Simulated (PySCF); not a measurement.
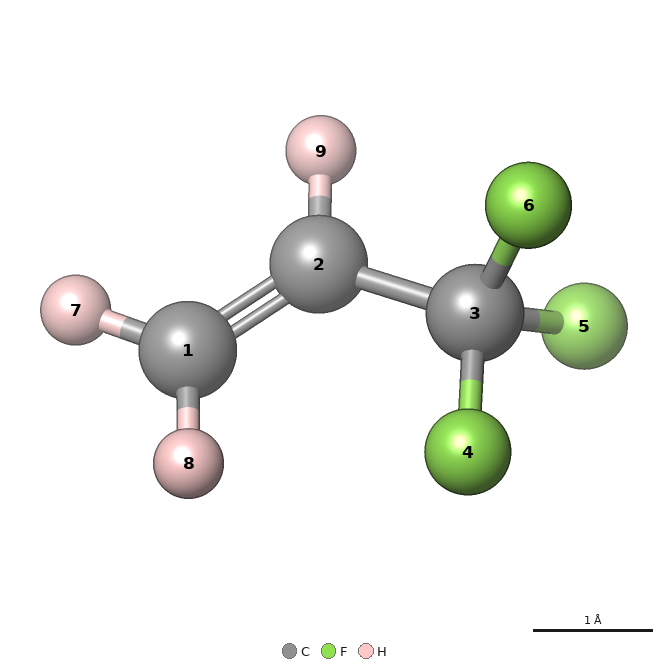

Orthographic view. Depth is shown by fading: the farther an atom, the more it takes the colour of the background. The computed structure is the end point of a PBE0-D3(BJ)/def2-SVP optimisation. No frequency run is at hand to confirm it as a minimum.

Write a MOL file (V2000) with the atoms in numerical order, bonds sorted by atom number with the orders drawn, and coordinates in the frame of the picture: x right, y up, z towards the viewer, origin at the mean position.

```
C3H3F3
                    3D

  9  8  0  0  0  0  0  0  0  0999 V2000
   -1.3700   -0.3000   -0.1900 C   0  0  0  0  0  0  0  0  0  0  0  0
   -0.2600    0.4300   -0.3100 C   0  0  0  0  0  0  0  0  0  0  0  0
    1.0600    0.0200    0.2600 C   0  0  0  0  0  0  0  0  0  0  0  0
    1.0000   -1.1600    0.9000 F   0  0  0  0  0  0  0  0  0  0  0  0
    1.9800   -0.0900   -0.7000 F   0  0  0  0  0  0  0  0  0  0  0  0
    1.5100    0.9300    1.1300 F   0  0  0  0  0  0  0  0  0  0  0  0
   -2.3100    0.0400   -0.6100 H   0  0  0  0  0  0  0  0  0  0  0  0
   -1.3600   -1.2500    0.3400 H   0  0  0  0  0  0  0  0  0  0  0  0
   -0.2400    1.3900   -0.8300 H   0  0  0  0  0  0  0  0  0  0  0  0
  1  2  2  0
  1  7  1  0
  1  8  1  0
  2  3  1  0
  2  9  1  0
  3  4  1  0
  3  5  1  0
  3  6  1  0
M  END
```

The PBE0-D3(BJ)/def2-SVP geometry optimisation behind this (9 atoms in its input) took 28 s (wall time) on one thread of Intel Xeon Platinum 8559C, with a peak memory of 0.4 GiB. The host was shared with other jobs.
